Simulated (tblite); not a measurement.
**Geometry relaxation, with input and output: C10H12O2**

C10H12O2, computed with GFN2-xTB geometry optimisation, gas phase (tblite 0.8.0).

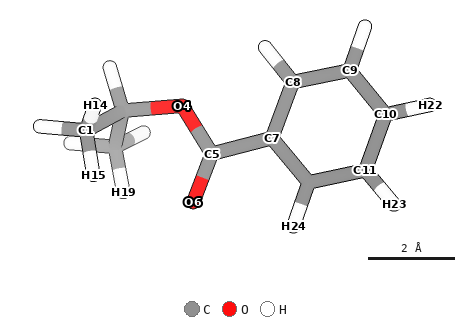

Figure 1. The starting structure (stick view, seen at a tilt; atoms are numbered from 1 in the order of the input). Bond lengths as drawn: C–C 1.39 to 1.52 Å, C–H 1.08 to 1.11 Å and C–O 1.22 to 1.45 Å.

Input
```
{"job": {"xc": "GFN2-xTB", "basis": "xTB", "kind": "relax"}, "charge": 0, "multiplicity": 1}
C     -2.886200     1.152300     0.675500
C     -2.289700     0.705000    -0.654700
C     -2.932800    -0.556900    -1.208000
O     -0.848300     0.583200    -0.576500
C     -0.295900    -0.349800     0.261600
O     -0.898000    -1.129600     0.973200
C      1.191700    -0.290900     0.164300
C      1.872400     0.613300    -0.661400
C      3.267800     0.612900    -0.706400
C      3.987000    -0.275700     0.084800
C      3.324500    -1.177000     0.910400
C      1.928100    -1.189000     0.958300
H     -3.953800     1.422100     0.556500
H     -2.354900     2.026900     1.062400
H     -2.842400     0.386000     1.445600
H     -2.453500     1.507500    -1.357800
H     -3.997200    -0.368000    -1.430400
H     -2.440400    -0.871600    -2.132400
H     -2.888800    -1.392300    -0.509300
H      1.324100     1.313400    -1.282200
H      3.779300     1.324300    -1.351200
H      5.077000    -0.264200     0.047500
H      3.901300    -1.862000     1.539100
H      1.416900    -1.900100     1.608700
```

The first line tells a small driver script what to run in tblite; the rest is the geometry in Å.

Hardware: 1 CPU thread, shared host.

Run as:
```bash
OMP_NUM_THREADS=1 python <driver script> task.json out
```

Output
```
step      E/eV     max force
  0    -970.48451    1.139
  1    -970.54666    0.711
  2    -970.56753    0.528
  3    -970.57717    0.277
  4    -970.58279    0.164
  5    -970.58564    0.150
  6    -970.58821    0.125
  7    -970.58992    0.083
  8    -970.59136    0.100
  9    -970.59289    0.090
 10    -970.59429    0.090
 11    -970.59541    0.079
 12    -970.59630    0.062
 13    -970.59705    0.061
 14    -970.59761    0.048
 15    -970.59798    0.035
 16    -970.59798    0.035
 17    -970.59812    0.032
 18    -970.59837    0.043
 19    -970.59844    0.034
 20    -970.59853    0.027
 21    -970.59863    0.029
 22    -970.59871    0.026
 23    -970.59880    0.023
 24    -970.59887    0.020
 25    -970.59893    0.018
 26    -970.59899    0.018
 27    -970.59905    0.016
 28    -970.59910    0.016
 29    -970.59915    0.018
 30    -970.59921    0.022
 31    -970.59927    0.021
 32    -970.59932    0.015
 33    -970.59936    0.015
 34    -970.59940    0.020
 35    -970.59945    0.024
 36    -970.59950    0.017
 37    -970.59955    0.014
 38    -970.59958    0.014
 39    -970.59961    0.016
 40    -970.59963    0.013
 41    -970.59965    0.009
 42    -970.59966    0.009
 43    -970.59968    0.011
 44    -970.59970    0.010
 45    -970.59972    0.007
 46    -970.59974    0.009
 47    -970.59975    0.009
 48    -970.59977    0.009
 49    -970.59978    0.007
 50    -970.59979    0.007
 51    -970.59979    0.009
 52    -970.59980    0.007
 53    -970.59981    0.005
 54    -970.59981    0.004
 55    -970.59981    0.004
 56    -970.59982    0.004
 57    -970.59982    0.004
 58    -970.59982    0.005
 59    -970.59983    0.006
 60    -970.59983    0.006
 61    -970.59984    0.004
```

Trajectory as extended XYZ (Å, eV, eV/Å), 9 of the 12 frames kept, from step=0 to step=61
```
24
Properties=species:S:1:pos:R:3:forces:R:3 step=0 energy=-970.48451
C    -2.8862    1.1523    0.6755   -0.5700   0.2290   0.4110
C    -2.2897    0.7050   -0.6547    0.1570  -0.3140   0.4860
C    -2.9328   -0.5569   -1.2080   -0.5290  -0.3440  -0.2050
O    -0.8483    0.5832   -0.5765   -0.2320  -0.8050   0.7720
C    -0.2959   -0.3498    0.2616   -0.3070   0.2730  -0.3730
O    -0.8980   -1.1296    0.9732    0.3190   0.7700  -0.6550
C     1.1917   -0.2909    0.1643    0.3410  -0.2490   0.2900
C     1.8724    0.6133   -0.6614    0.2890  -0.1430   0.0350
C     3.2678    0.6129   -0.7064   -0.4630  -0.0420   0.1390
C     3.9870   -0.2757    0.0848    0.0930   0.0240  -0.0770
C     3.3245   -1.1770    0.9104   -0.3220  -0.0120   0.1330
C     1.9281   -1.1890    0.9583    0.4460   0.1160  -0.1580
H    -3.9538    1.4221    0.5565    0.6030  -0.1180  -0.1110
H    -2.3549    2.0269    1.0624   -0.0600  -0.0930  -0.1820
H    -2.8424    0.3860    1.4456    0.1340  -0.1740  -0.1550
H    -2.4535    1.5075   -1.3578    0.1990   0.3900  -0.4530
H    -3.9972   -0.3680   -1.4304    0.4830   0.0030   0.0890
H    -2.4404   -0.8716   -2.1324   -0.0430   0.1450   0.1290
H    -2.8888   -1.3923   -0.5093    0.1080   0.1780   0.0710
H     1.3241    1.3134   -1.2822    0.0040  -0.1710   0.1720
H     3.7793    1.3243   -1.3512   -0.0940  -0.2170   0.1710
H     5.0770   -0.2642    0.0475   -0.3320  -0.0310   0.0430
H     3.9013   -1.8620    1.5391   -0.2790   0.2550  -0.2870
H     1.4169   -1.9001    1.6087    0.0530   0.3310  -0.2860
24
Properties=species:S:1:pos:R:3:forces:R:3 step=5 energy=-970.58564
C    -2.8947    1.1504    0.6898   -0.0270  -0.0080   0.0100
C    -2.2989    0.6977   -0.6402    0.1500  -0.0090   0.0010
C    -2.9422   -0.5649   -1.2052   -0.0360  -0.0240   0.0150
O    -0.8631    0.5681   -0.5590    0.1040  -0.0070   0.0030
C    -0.2880   -0.3388    0.2449   -0.0990   0.0850  -0.0580
O    -0.8926   -1.1061    0.9544    0.0110  -0.0250   0.0160
C     1.2022   -0.2936    0.1682   -0.0680   0.0000  -0.0220
C     1.8750    0.6033   -0.6572   -0.0070   0.0270  -0.0160
C     3.2567    0.6090   -0.6971   -0.0180   0.0070  -0.0100
C     3.9813   -0.2753    0.0831    0.0120   0.0050   0.0200
C     3.3205   -1.1679    0.9096   -0.0420  -0.0220   0.0190
C     1.9391   -1.1820    0.9509   -0.0420   0.0240  -0.0030
H    -3.9383    1.4201    0.5453    0.0160  -0.0330  -0.0050
H    -2.3574    2.0260    1.0527   -0.0110  -0.0410  -0.0110
H    -2.8323    0.3665    1.4394    0.0350  -0.0490  -0.0470
H    -2.4232    1.5099   -1.3685    0.0950  -0.0050  -0.0140
H    -3.9871   -0.3648   -1.4285   -0.0010  -0.0110   0.0290
H    -2.4415   -0.8612   -2.1267    0.0010   0.0420   0.0560
H    -2.8809   -1.3866   -0.4971    0.0250   0.0330   0.0490
H     1.3205    1.2974   -1.2666   -0.0940   0.0080  -0.0080
H     3.7711    1.3078   -1.3385    0.0160   0.0240  -0.0290
H     5.0597   -0.2664    0.0502    0.0440   0.0010  -0.0020
H     3.8857   -1.8515    1.5243   -0.0010  -0.0340   0.0090
H     1.4168   -1.8775    1.5895   -0.0630   0.0120  -0.0020
24
Properties=species:S:1:pos:R:3:forces:R:3 step=16 energy=-970.59798
C    -2.8815    1.1409    0.6822    0.0050  -0.0130  -0.0040
C    -2.2757    0.7073   -0.6492    0.0040  -0.0040   0.0050
C    -2.9306   -0.5589   -1.1923    0.0030   0.0020   0.0060
O    -0.8463    0.5721   -0.5651   -0.0130   0.0020   0.0070
C    -0.2892   -0.3354    0.2423    0.0010   0.0110  -0.0030
O    -0.8952   -1.1033    0.9511   -0.0020   0.0230  -0.0210
C     1.1967   -0.2887    0.1658   -0.0200   0.0040  -0.0140
C     1.8647    0.6097   -0.6621   -0.0020   0.0000   0.0030
C     3.2466    0.6146   -0.6999   -0.0100  -0.0160   0.0080
C     3.9661   -0.2726    0.0847    0.0180  -0.0160   0.0190
C     3.3063   -1.1687    0.9105   -0.0300  -0.0080   0.0040
C     1.9253   -1.1781    0.9509   -0.0200   0.0030   0.0040
H    -3.9291    1.3907    0.5351    0.0180   0.0100   0.0090
H    -2.3575    2.0143    1.0663   -0.0200  -0.0160  -0.0080
H    -2.8093    0.3371    1.4102    0.0220   0.0010  -0.0090
H    -2.3844    1.5170   -1.3822   -0.0170   0.0020   0.0060
H    -3.9791   -0.3615   -1.3988    0.0080   0.0000  -0.0130
H    -2.4384   -0.8661   -2.1130   -0.0190  -0.0100   0.0090
H    -2.8610   -1.3652   -0.4670    0.0320   0.0130   0.0030
H     1.2953    1.2959   -1.2682   -0.0020   0.0130  -0.0130
H     3.7677    1.3094   -1.3423   -0.0140   0.0020   0.0030
H     5.0450   -0.2658    0.0535    0.0330   0.0040  -0.0060
H     3.8677   -1.8600    1.5214    0.0110   0.0070  -0.0060
H     1.3841   -1.8649    1.5838    0.0130  -0.0140   0.0120
24
Properties=species:S:1:pos:R:3:forces:R:3 step=22 energy=-970.59871
C    -2.8807    1.1388    0.6822    0.0040   0.0040   0.0010
C    -2.2765    0.7081   -0.6503    0.0030   0.0040   0.0020
C    -2.9297   -0.5592   -1.1918    0.0060   0.0010  -0.0020
O    -0.8471    0.5761   -0.5669   -0.0060  -0.0100   0.0050
C    -0.2911   -0.3323    0.2402    0.0100   0.0020   0.0000
O    -0.8983   -1.0998    0.9485   -0.0050   0.0190  -0.0170
C     1.1947   -0.2887    0.1650   -0.0050  -0.0040   0.0040
C     1.8643    0.6092   -0.6622   -0.0080  -0.0060   0.0070
C     3.2461    0.6123   -0.6982   -0.0040   0.0050  -0.0040
C     3.9674   -0.2740    0.0859   -0.0080  -0.0020   0.0020
C     3.3047   -1.1690    0.9106   -0.0080  -0.0070   0.0050
C     1.9233   -1.1781    0.9511   -0.0060   0.0010  -0.0010
H    -3.9278    1.3914    0.5375    0.0020  -0.0170   0.0110
H    -2.3589    2.0132    1.0655    0.0060  -0.0040   0.0010
H    -2.8035    0.3346    1.4092    0.0020   0.0060  -0.0090
H    -2.3892    1.5184   -1.3813   -0.0100   0.0110  -0.0100
H    -3.9780   -0.3624   -1.4000    0.0030  -0.0140   0.0150
H    -2.4410   -0.8691   -2.1131    0.0070  -0.0010  -0.0010
H    -2.8533   -1.3629   -0.4645   -0.0010   0.0050  -0.0020
H     1.2976    1.2973   -1.2698    0.0040  -0.0040   0.0020
H     3.7641    1.3086   -1.3403    0.0140   0.0130  -0.0110
H     5.0470   -0.2663    0.0535    0.0010  -0.0030   0.0020
H     3.8679   -1.8592    1.5208   -0.0020  -0.0060   0.0060
H     1.3860   -1.8671    1.5860    0.0020   0.0090  -0.0080
24
Properties=species:S:1:pos:R:3:forces:R:3 step=33 energy=-970.59936
C    -2.8763    1.1368    0.6834    0.0030   0.0010  -0.0040
C    -2.2780    0.7123   -0.6538    0.0010  -0.0030   0.0010
C    -2.9254   -0.5606   -1.1897    0.0050   0.0020  -0.0020
O    -0.8476    0.5839   -0.5749    0.0000  -0.0020   0.0020
C    -0.2927   -0.3243    0.2332   -0.0070  -0.0040   0.0070
O    -0.9034   -1.0894    0.9410   -0.0010  -0.0070   0.0060
C     1.1924   -0.2860    0.1626    0.0000   0.0050  -0.0080
C     1.8647    0.6102   -0.6635    0.0060   0.0060  -0.0030
C     3.2466    0.6119   -0.6974    0.0060   0.0010  -0.0040
C     3.9645   -0.2764    0.0877   -0.0050  -0.0020   0.0050
C     3.2986   -1.1703    0.9114    0.0000  -0.0030   0.0010
C     1.9173   -1.1769    0.9503   -0.0010   0.0040  -0.0010
H    -3.9266    1.3803    0.5488    0.0030  -0.0020   0.0020
H    -2.3563    2.0127    1.0656   -0.0030   0.0010   0.0020
H    -2.7876    0.3298    1.4058    0.0010   0.0090   0.0020
H    -2.3973    1.5221   -1.3852   -0.0080  -0.0070   0.0100
H    -3.9772   -0.3756   -1.3902    0.0080  -0.0010   0.0010
H    -2.4375   -0.8674   -2.1124   -0.0080  -0.0050  -0.0040
H    -2.8376   -1.3614   -0.4604    0.0020   0.0010  -0.0080
H     1.2976    1.2974   -1.2713    0.0110   0.0070  -0.0060
H     3.7681    1.3077   -1.3380    0.0000   0.0030  -0.0030
H     5.0446   -0.2713    0.0574   -0.0090  -0.0010   0.0010
H     3.8593   -1.8615    1.5226    0.0000  -0.0060   0.0050
H     1.3782   -1.8643    1.5847   -0.0040   0.0040  -0.0040
24
Properties=species:S:1:pos:R:3:forces:R:3 step=38 energy=-970.59958
C    -2.8739    1.1358    0.6847   -0.0030   0.0000   0.0040
C    -2.2782    0.7120   -0.6536   -0.0040   0.0010   0.0000
C    -2.9228   -0.5620   -1.1890   -0.0030  -0.0040  -0.0030
O    -0.8481    0.5854   -0.5767   -0.0020  -0.0010   0.0050
C    -0.2933   -0.3222    0.2317    0.0070   0.0000  -0.0010
O    -0.9026   -1.0879    0.9403    0.0060   0.0070  -0.0060
C     1.1916   -0.2826    0.1594    0.0000  -0.0030   0.0060
C     1.8658    0.6130   -0.6660   -0.0030  -0.0020   0.0010
C     3.2478    0.6119   -0.6976   -0.0040  -0.0020   0.0030
C     3.9619   -0.2778    0.0895    0.0070   0.0000  -0.0030
C     3.2948   -1.1713    0.9124   -0.0040   0.0020  -0.0010
C     1.9135   -1.1744    0.9486    0.0000  -0.0030  -0.0010
H    -3.9254    1.3754    0.5533   -0.0040  -0.0050   0.0020
H    -2.3570    2.0141    1.0656    0.0030   0.0020  -0.0060
H    -2.7792    0.3301    1.4073   -0.0050   0.0030   0.0080
H    -2.4017    1.5209   -1.3843   -0.0020   0.0090  -0.0040
H    -3.9756   -0.3805   -1.3859   -0.0060   0.0000   0.0050
H    -2.4383   -0.8667   -2.1141    0.0010  -0.0020  -0.0050
H    -2.8292   -1.3631   -0.4611   -0.0030  -0.0060  -0.0020
H     1.3011    1.3013   -1.2749    0.0080   0.0040  -0.0030
H     3.7715    1.3068   -1.3376    0.0020  -0.0020   0.0010
H     5.0414   -0.2745    0.0603    0.0140  -0.0010   0.0010
H     3.8537   -1.8640    1.5242   -0.0050   0.0040  -0.0020
H     1.3705   -1.8601    1.5814   -0.0010  -0.0010   0.0010
24
Properties=species:S:1:pos:R:3:forces:R:3 step=44 energy=-970.59970
C    -2.8739    1.1351    0.6859   -0.0030   0.0000   0.0000
C    -2.2798    0.7116   -0.6533    0.0030  -0.0020  -0.0010
C    -2.9225   -0.5634   -1.1893   -0.0040  -0.0020   0.0010
O    -0.8494    0.5873   -0.5774    0.0050   0.0040  -0.0030
C    -0.2930   -0.3198    0.2303   -0.0010   0.0000  -0.0050
O    -0.9011   -1.0861    0.9390   -0.0080  -0.0040   0.0050
C     1.1914   -0.2805    0.1579    0.0030   0.0030  -0.0010
C     1.8673    0.6141   -0.6668    0.0070   0.0040  -0.0050
C     3.2492    0.6112   -0.6971    0.0100  -0.0010   0.0000
C     3.9626   -0.2790    0.0901    0.0010  -0.0010   0.0030
C     3.2928   -1.1714    0.9123    0.0040  -0.0020   0.0020
C     1.9117   -1.1733    0.9473    0.0010   0.0020  -0.0010
H    -3.9264    1.3711    0.5567   -0.0060   0.0030   0.0000
H    -2.3573    2.0152    1.0628   -0.0050   0.0040  -0.0010
H    -2.7763    0.3319    1.4110    0.0020  -0.0030   0.0000
H    -2.4047    1.5215   -1.3833   -0.0040  -0.0040   0.0020
H    -3.9764   -0.3839   -1.3820   -0.0060  -0.0010  -0.0030
H    -2.4397   -0.8661   -2.1161   -0.0030   0.0060  -0.0010
H    -2.8255   -1.3660   -0.4635    0.0010  -0.0020   0.0030
H     1.3064    1.3041   -1.2772   -0.0050   0.0000   0.0010
H     3.7741    1.3054   -1.3368    0.0030   0.0000  -0.0010
H     5.0425   -0.2766    0.0625   -0.0020  -0.0010   0.0000
H     3.8494   -1.8646    1.5252    0.0040  -0.0020   0.0020
H     1.3667   -1.8580    1.5794    0.0030  -0.0030   0.0020
24
Properties=species:S:1:pos:R:3:forces:R:3 step=55 energy=-970.59981
C    -2.8756    1.1348    0.6869   -0.0010  -0.0010   0.0000
C    -2.2822    0.7111   -0.6528    0.0000   0.0000   0.0000
C    -2.9242   -0.5644   -1.1887   -0.0010   0.0000   0.0000
O    -0.8508    0.5894   -0.5794    0.0010  -0.0020   0.0020
C    -0.2924   -0.3172    0.2279    0.0020  -0.0030   0.0010
O    -0.8998   -1.0838    0.9372   -0.0010   0.0030  -0.0020
C     1.1927   -0.2782    0.1560    0.0010   0.0010   0.0010
C     1.8711    0.6155   -0.6679    0.0000  -0.0010   0.0000
C     3.2533    0.6104   -0.6967   -0.0010   0.0000   0.0000
C     3.9645   -0.2807    0.0915    0.0000  -0.0010   0.0000
C     3.2927   -1.1720    0.9130   -0.0020  -0.0010   0.0010
C     1.9115   -1.1719    0.9462    0.0000   0.0000   0.0000
H    -3.9294    1.3666    0.5593   -0.0010  -0.0020  -0.0020
H    -2.3626    2.0183    1.0610   -0.0010   0.0000  -0.0010
H    -2.7732    0.3335    1.4135    0.0010  -0.0010  -0.0010
H    -2.4106    1.5203   -1.3828    0.0030   0.0020  -0.0010
H    -3.9793   -0.3873   -1.3775   -0.0020   0.0020   0.0020
H    -2.4444   -0.8625   -2.1186   -0.0010   0.0000  -0.0010
H    -2.8225   -1.3690   -0.4657    0.0010   0.0000   0.0020
H     1.3108    1.3061   -1.2784    0.0010   0.0000  -0.0010
H     3.7804    1.3034   -1.3359    0.0000   0.0020  -0.0020
H     5.0444   -0.2800    0.0650    0.0010   0.0000  -0.0010
H     3.8480   -1.8658    1.5266    0.0000  -0.0010   0.0010
H     1.3657   -1.8566    1.5779    0.0000   0.0010  -0.0010
24
Properties=species:S:1:pos:R:3:forces:R:3 step=61 energy=-970.59984
C    -2.8766    1.1343    0.6864    0.0010  -0.0010  -0.0010
C    -2.2820    0.7115   -0.6531    0.0030   0.0000  -0.0010
C    -2.9250   -0.5639   -1.1881    0.0010   0.0000   0.0000
O    -0.8506    0.5894   -0.5795    0.0020   0.0030  -0.0010
C    -0.2918   -0.3169    0.2275   -0.0020   0.0020   0.0000
O    -0.8994   -1.0835    0.9368    0.0000  -0.0030   0.0030
C     1.1933   -0.2778    0.1557   -0.0010   0.0000  -0.0010
C     1.8721    0.6157   -0.6681   -0.0010   0.0000   0.0000
C     3.2544    0.6103   -0.6966    0.0000  -0.0010   0.0000
C     3.9651   -0.2812    0.0917    0.0010   0.0010  -0.0010
C     3.2929   -1.1723    0.9133    0.0010   0.0010  -0.0010
C     1.9116   -1.1717    0.9461    0.0000   0.0010   0.0000
H    -3.9309    1.3630    0.5580    0.0000  -0.0010   0.0010
H    -2.3661    2.0190    1.0610    0.0000   0.0010  -0.0020
H    -2.7723    0.3332    1.4129   -0.0010  -0.0010   0.0000
H    -2.4095    1.5208   -1.3832    0.0000  -0.0010   0.0020
H    -3.9807   -0.3865   -1.3737    0.0010  -0.0010   0.0000
H    -2.4476   -0.8621   -2.1192   -0.0020   0.0010  -0.0020
H    -2.8210   -1.3685   -0.4653   -0.0010   0.0010   0.0000
H     1.3128    1.3067   -1.2789   -0.0030   0.0000   0.0000
H     3.7815    1.3034   -1.3358    0.0000  -0.0010   0.0010
H     5.0450   -0.2807    0.0652    0.0000  -0.0010   0.0010
H     3.8478   -1.8662    1.5270   -0.0010   0.0000   0.0000
H     1.3652   -1.8560    1.5776    0.0010   0.0000   0.0000
```

Key numbers

```json
{"quantity": "outcome", "value": "converged"}
{"quantity": "total energy", "value": "−970.5998 eV"}
{"quantity": "wall time", "value": "0.53 s"}
{"quantity": "peak memory", "value": "0.18 GiB"}
```

Hardware: one thread of Arm Neoverse V1. The machine was shared with other jobs.
